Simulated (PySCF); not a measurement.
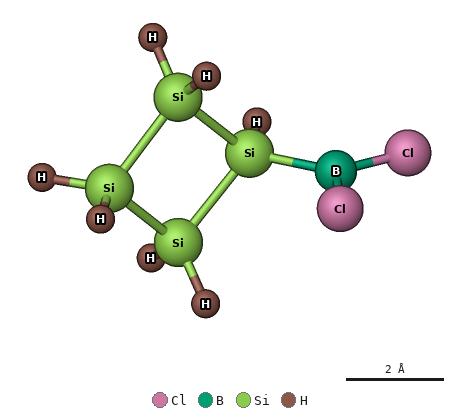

Starting structure of BSi4H7Cl2. A ball-and-stick model, seen at a tilt.

The start comes from GFN2-xTB. Its atoms were then displaced at random by about 0.01 Å.

The calculation used PBE0-D3(BJ)/def2-SVP geometry optimisation, gas phase (PySCF).

```xyz
14

Cl   -4.2105    0.1129   -0.1662
B    -2.5719    0.5726   -0.0273
Cl   -2.2555    2.2613    0.2579
Si   -1.0343   -0.6545   -0.1666
Si    0.6417    0.0174   -1.6781
Si    2.1569    0.2490    0.1224
Si    0.5109   -0.5172    1.6193
H    -1.5221   -2.0270   -0.4138
H     0.3613    1.2421   -2.4265
H     0.9859   -0.9582   -2.6945
H     3.3949   -0.5393    0.0608
H     2.6711    1.6034    0.3760
H     0.7428   -1.7693    2.3047
H     0.1216    0.3915    2.7246
```

**Where does the relaxation end?**

The largest move after the best rigid fit is that of H12, 1.11 Å. Largest moves by element: H 1.11 Å, Cl 0.79 Å, Si 0.47 Å, B 0.39 Å. Some distances before and after: Si5–H10 1.450 → 1.498 Å, Cl1–B2 1.708 → 1.747 Å, Si5–H9 1.462 → 1.495 Å, B2–Si4 1.972 → 2.004 Å. Among the angles between lasting bonds that change: Si6–Si7–H13 118.1° → 109.3°, B2–Si4–Si5 115.0° → 106.7°, H11–Si6–H12 101.9° → 109.5°. Among other motions, torsion angles change about Si4–Si7 by about 30°, Si4–Si5 by about 30°, Si5–Si6 by about 25°. Over 16 geometry steps the energy falls by 0.319 eV.

The structure at the end:

```xyz
14

Cl   -4.0120    0.7985   -0.0791
B    -2.2679    0.8191    0.0253
Cl   -1.4731    2.3577    0.3289
Si   -1.1215   -0.8110   -0.1875
Si    0.6337   -0.2220   -1.6672
Si    1.8624    0.6092    0.1761
Si    0.4936   -0.7492    1.5442
H    -1.8976   -2.0645   -0.4278
H     0.3059    0.6842   -2.8100
H     1.2957   -1.4601   -2.1885
H     3.3257    0.2991    0.1892
H     1.6614    2.0704    0.4061
H     1.1297   -2.0962    1.6990
H     0.0568   -0.2502    2.8840
```

After the run, drawn alike:

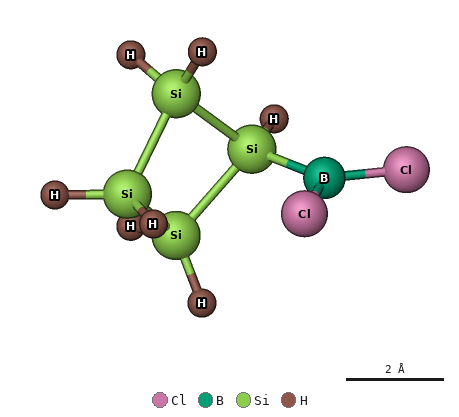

The PBE0-D3(BJ)/def2-SVP geometry optimisation behind this (14 atoms in its input) took 2.5 min (wall time) on one thread of Intel Xeon 6975P-C, with a peak memory of 0.72 GiB. The host was shared with other jobs.
